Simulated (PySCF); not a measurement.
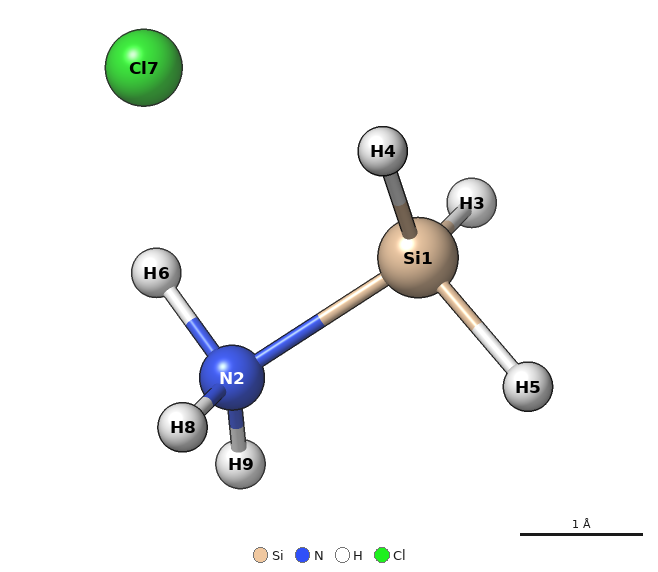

(Drawn from a calculation with PySCF.)

The atoms are numbered. Geometry: start.

Give the bond lengths.

```tsv
bond	length (Å)
Si1–N2	1.851
Si1–H3	1.446
Si1–H4	1.446
Si1–H5	1.476
N2–H6	1.126
N2–H8	1.014
N2–H9	1.014
```

Time and hardware: a run of the PBE0-D4/def2-SVP calculation behind this (9 atoms in its input) took 62 s of wall time on 4 threads of Arm Neoverse V1. The host was shared with other jobs, which can slow a run.
